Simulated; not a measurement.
# Neighbours in SnGe₇, shell by shell

SnGe₇ in the cubic space group P4̄3m; a = 5.736 Å. The picture shows the structure after relaxing cell and atoms with LDA.

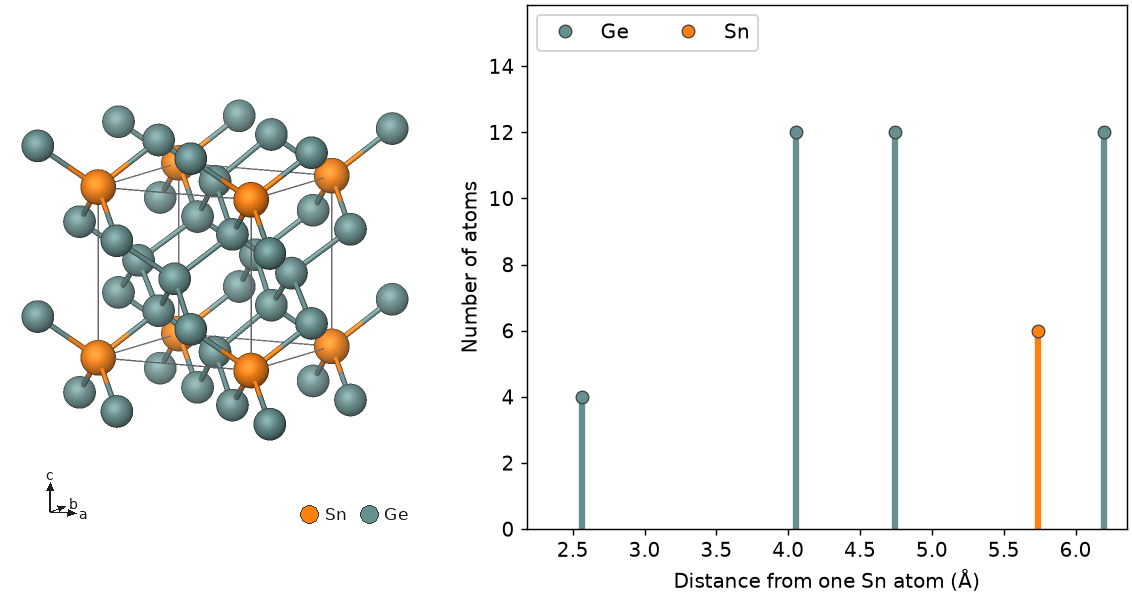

Counting outward from one Sn, the atoms come in shells: 4 Ge at 2.57 Å, 12 Ge at 4.06 Å, 12 Ge at 4.74 Å and 6 Sn at 5.74 Å. A pair distribution function has its peaks at these distances, each broadened by the atoms' motion. The nearest other Sn atoms lie 5.74 Å away, 2.23 times as far as the first shell.

| distance (Å) | element | atoms |
| --- | --- | --- |
| 2.568 | Ge | 4 |
| 4.056 | Ge | 12 |
| 4.742 | Ge | 12 |
| 5.736 | Sn | 6 |
| 6.195 | Ge | 12 |

The structure was constructed for the calculation and doesn't come from an experiment.

Measured cost: 15 s on 8 threads of Arm Neoverse N1, shared host (cell relaxation, LDA, SnGe7, 8 atoms, k-mesh 6×6×6, cutoff 420 eV).
